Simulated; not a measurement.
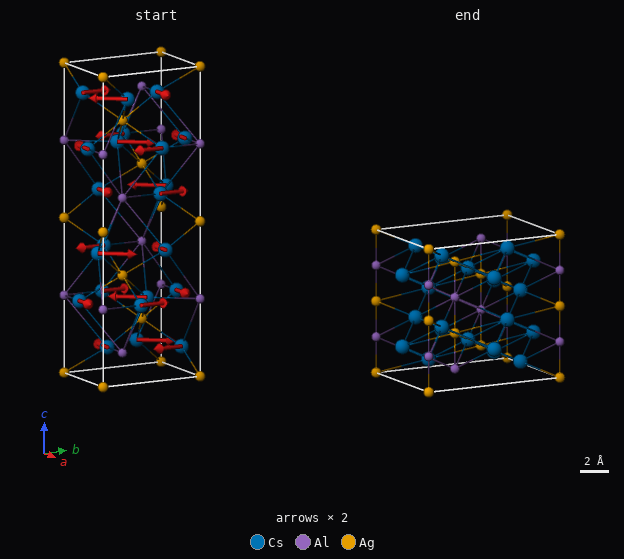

The structure of a crystal of Cs3AlAg (built on the calcite type) before (left) and after (right) a relaxation, at one scale. The red arrows give the displacements (the part carried along by the change of the cell is left out), magnified 2 times.

The picture is a ball-and-stick view of the conventional cell (3 times the calculation's cell), seen slightly off an axis. Lengths and directions refer to the drawn axes.

Case: calcite type (R-3c, No. 167).

Theory: DFT PBE, scalar-relativistic, plane waves, PAW. Set-up: plane-wave cutoff 420 eV; k-point mesh 6 × 6 × 6; occupations gaussian; smearing width 0.1 eV; no spin polarisation; cell and atoms relaxed; force threshold 0.01 eV/Å; at most 80 steps.

Describe what moved and what it gained.

Answer. The run was cut off at its time limit before the relaxation converged, so the last structure is only a point on the way. Over 24 accepted moves (27 points after the start) the energy falls by 193 meV per atom. Largest force component: 0.0067 eV/Å at the start, 0.00011 eV/Å at the end. Pressure: 0.00 GPa at the start and −0.01 GPa at the end. The line search rejected the trial step at point 17 of the run. At 2 points the geometry stayed and the basis and grid were re-selected for the new cell (energy shift of 15.1 meV per atom at most each time). The largest moves relative to the cell, 1.47 Å, are those of Cs atoms. Ag and Al stay in place. The volume changes by −15.8 %, with a = b 10.074 → 13.610 Å (+35.1 %), c 22.430 → 10.351 Å (−53.9 %). Among the contacts that change: Ag–Al 5.608 → 2.588 Å, Al–Cs 3.946 → 6.806 Å, Cs–Cs 4.860 → 4.291 Å, Al–Cs 4.860 → 4.291 Å. New bonds form, among them: Ag–Al (5.61 → 2.59 Å). Bonds break, among them: Al–Cs (3.95 → 6.81 Å). Among the angles between lasting bonds that change: Ag–Cs–Ag 145.0° → 180.0°, Cs–Ag–Cs 95.8° → 115.5°, Cs–Ag–Cs 84.2° → 64.5°. The space group (tolerance 0.01 Å) goes from R-3c (No. 167) to R-3m (No. 166). Cost: 38 min on 1 thread of Arm Neoverse V2, on a shared host, peak memory 1.3 GiB.
